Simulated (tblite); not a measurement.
```xyz
25
charge 0, multiplicity 1
C     0.8372    2.1908   -0.0948
C     1.4440    0.8209   -0.0183
C     2.8263    0.6857    0.0179
C     3.4267   -0.5566    0.1069
C     2.6422   -1.6950    0.1742
C     1.2661   -1.5767    0.1444
C     0.6544   -0.3308    0.0377
C    -0.8206   -0.2778   -0.0024
C    -1.4934    0.2946   -1.0773
C    -2.8758    0.3039   -1.1152
C    -3.6054   -0.2555   -0.0798
C    -2.9447   -0.8309    0.9925
C    -1.5624   -0.8455    1.0293
H    -0.1432    2.2129    0.3753
H     0.7207    2.4980   -1.1344
H     1.4815    2.9181    0.3950
H     3.4415    1.5740   -0.0207
H     4.5037   -0.6356    0.1295
H     3.1007   -2.6699    0.2507
H     0.6448   -2.4600    0.1892
H    -0.9280    0.7167   -1.8951
H    -3.3865    0.7477   -1.9576
H    -4.6852   -0.2451   -0.1093
H    -3.5089   -1.2708    1.8023
H    -1.0467   -1.2887    1.8693
```

Describe the molecule in this file.

The molecule is C13H12. Its SMILES string is `Cc1ccccc1-c1ccccc1`. Independent rings (smallest set): 2 of 6 members, 2 of them aromatic. This geometry has C1 symmetry. Coordination: 1 C tetrahedral; 12 C trigonal planar.

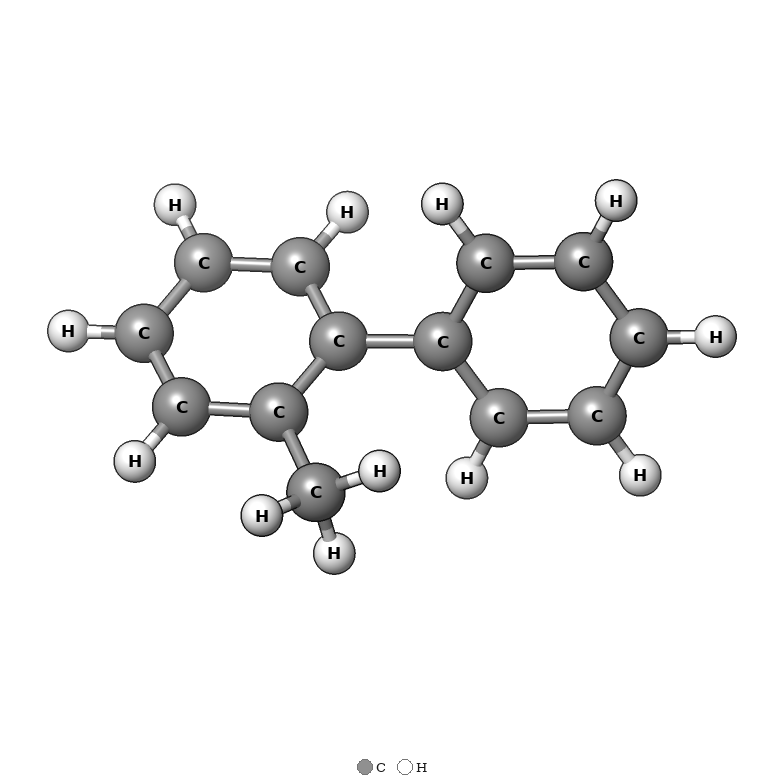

Source: calculation with tblite.

Time and hardware: the GFN2-xTB harmonic vibrations run behind this (25 atoms in its input) took 1.4 s of wall time on 2 threads of Intel Xeon Platinum 8488C, with a peak memory of 0.18 GiB. The host was shared, so the time is rough.
